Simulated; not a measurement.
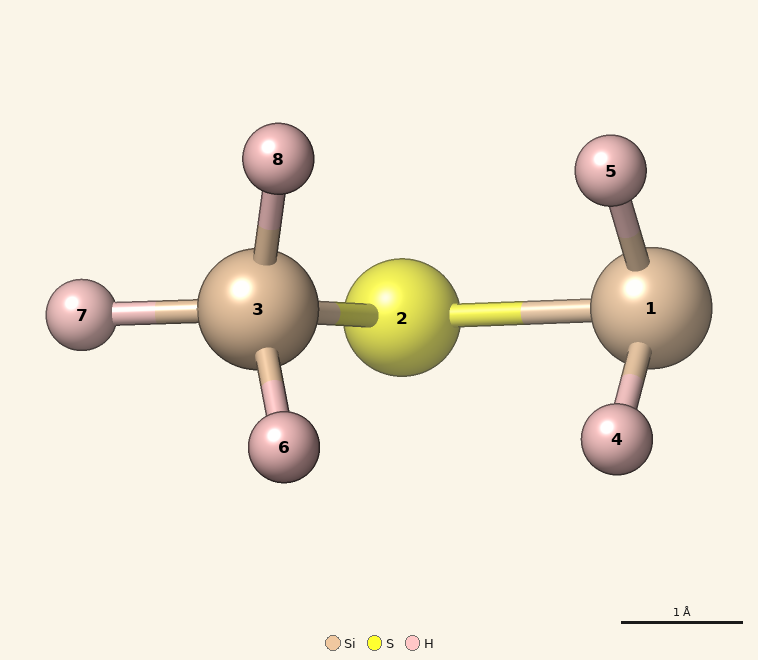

Orthographic view. Atoms fade into the background with distance from the viewer. Charge −1, singlet. Computed geometry: PBE0-D4/def2-TZVPD optimisation. No frequency run is at hand to confirm it as a minimum.

Write a Z-matrix (Å, degrees) in the order of the atom numbers, with these reference atoms: 2 to 1; 3 to 2, 1; 4 to 1, 2, 3; 5 to 1, 4, 2; 6 to 3, 2, 1; 7 to 3, 6, 4; 8 to 3, 6, 7.

```
Si 
S    1   2.293
Si   2   2.088   1    99.4
H    1   1.537   2    95.8   3    48.0
H    1   1.537   4    93.1   2    96.1
H    3   1.494   2   113.8   1   -60.9
H    3   1.509   6   105.4   4   158.9
H    3   1.494   6   106.7   7   111.7
```

Time and hardware: the PBE0-D4/def2-TZVPD run behind this (8 atoms in its input) took 14 s (wall time) on 2 threads of Intel Xeon 6975P-C. The host was shared, and the program was a development build.
